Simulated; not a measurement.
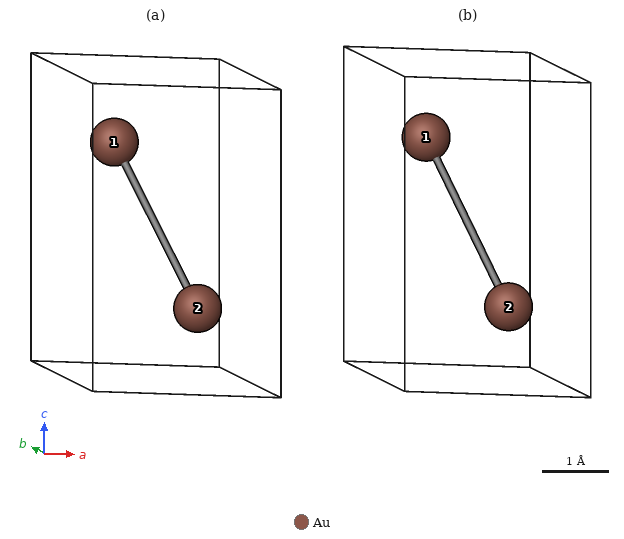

The structure of solid Au (built on the hcp type) before (left) and after (right) a relaxation, at one scale.

The picture is a ball-and-stick view of the cell of the calculation, seen slightly off an axis.

Theory: DFT PBE, spin-orbit coupling, plane waves, PAW. (plane-wave cutoff 600 eV; k-point mesh 16 × 16 × 10; occupations gaussian; smearing width 0.05 eV; spin-orbit; cell relaxed at fixed volume; force threshold 0.02 eV/Å; at most 40 steps)

**What changed between the two?**

The energy falls by 2.4 meV per atom in 3 accepted moves (4 points after the start). All forces vanish by symmetry, so only the cell relaxes. The pressure goes from −2.12 to −2.03 GPa. At 1 point the geometry stayed and the basis and grid were re-selected for the new cell (energy shift of less than 0.05 meV per atom at most each time). No atom moves by more than 0.005 Å relative to the cell. The drawn cell changes at constant volume: a = b 2.950 → 2.918 Å (−1.1 %), c 4.800 → 4.906 Å (+2.2 %). Some distances before and after: Au1–Au2 2.943 → 2.976 Å, Au1–Au1 2.950 → 2.918 Å. The space group stays P6_3/mmc (No. 194).

Cost: the PBE fixed-volume relaxation with spin-orbit coupling behind this (2 atoms in its input) needed 85 s of wall time on 4 threads (processor not recorded). The program was a development build.
